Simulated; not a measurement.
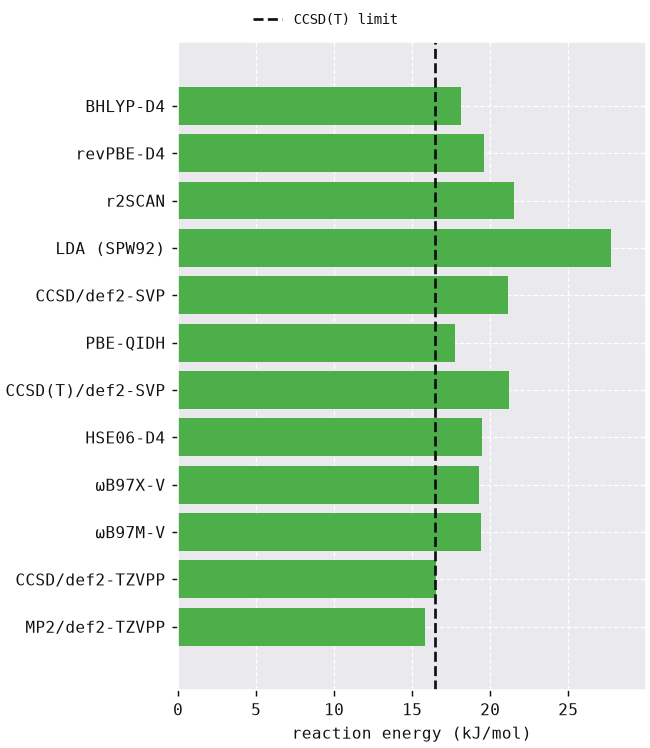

Electronic reaction energy of BNH₄ (BN) + AlNH₄ ([NH2][AlH2]) → AlBNH₅ (B[NH][AlH2]) + NH₃ (N) (SMILES in brackets) at several levels (functionals in def2-TZVPP unless a basis is named), isolated molecules at PBE0-D4 triple-zeta geometries, minima by their frequencies, no zero-point or thermal terms. The line is frozen-core CCSD(T) at the basis limit (MP2 extrapolated from triple and quadruple zeta, plus CCSD(T) less MP2 in a smaller set). PBE-QIDH holds a correlation term that converges slowly with the basis, so part of the distance to the limit is basis error. No dispersion term is added to r2SCAN and PBE-QIDH. The distance of CCSD/def2-SVP, CCSD(T)/def2-SVP, CCSD/def2-TZVPP and MP2/def2-TZVPP to the limit includes basis error.

Question: What do zero-point energy and temperature add?

Answer: Zero-point change −2.5 kJ/mol; at 298.15 K and 1 bar the CCSD(T) limit plus thermal terms gives an enthalpy of reaction of 15.9 and a free energy of 15.3 kJ/mol (harmonic PBE0-D4 modes, ideal gas).

Question: Which level comes closest to the line (CCSD(T) limit), and which misses most?

Answer: Closest CCSD/def2-TZVPP (16.5 kJ/mol), against 16.5 kJ/mol; farthest LDA (SPW92) (27.7 kJ/mol).
